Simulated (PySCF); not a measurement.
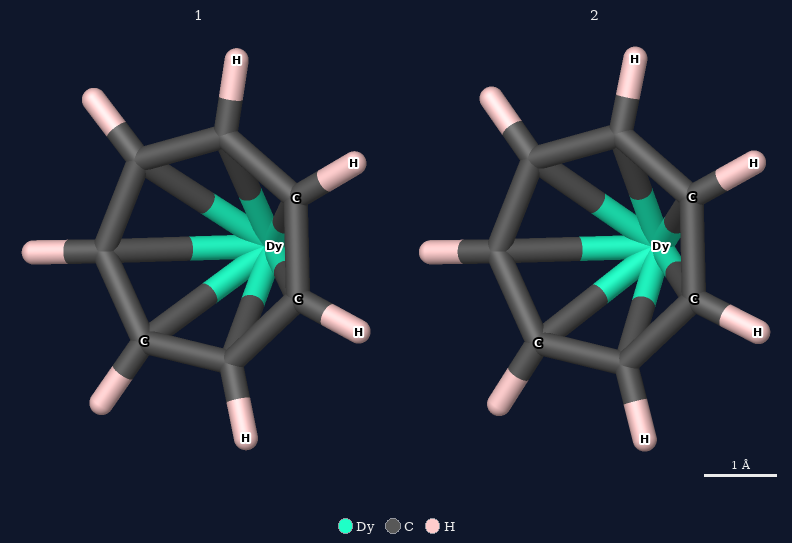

Two geometries of C7H7Dy, drawn at one scale. One is the start of a relaxation, the other its converged end. A stick model, seen at a tilt.

The calculation used PySCF, RKS PBE0, Dy lcecp-1-SVP with ECP55, C def2-SVP, H def2-SVP; non-relativistic Hamiltonian with scalar-relativistic core potentials; density fitting. (symmetry kept (C7v))

Q: Which of the two is the end point?

A: Structure 2 is the relaxed one. Over 6 geometry steps the energy falls by 52.8 kJ/mol. Largest force component: 3.7 eV/Å at the start, 0.0098 eV/Å at the end. The largest move after the best rigid fit is that of the Dy atom, 0.26 Å. By element the largest moves are Dy 0.26 Å, H 0.08 Å, C 0.04 Å. Near-neighbour distances that change, for instance: C–Dy 2.567 → 2.408 Å, C–C 1.414 → 1.431 Å.

Time and hardware: a run of the PySCF calculation behind this (15 atoms in its input) took 60 s of wall time on 4 threads of Arm Neoverse V2. The host was shared, so the time is rough.
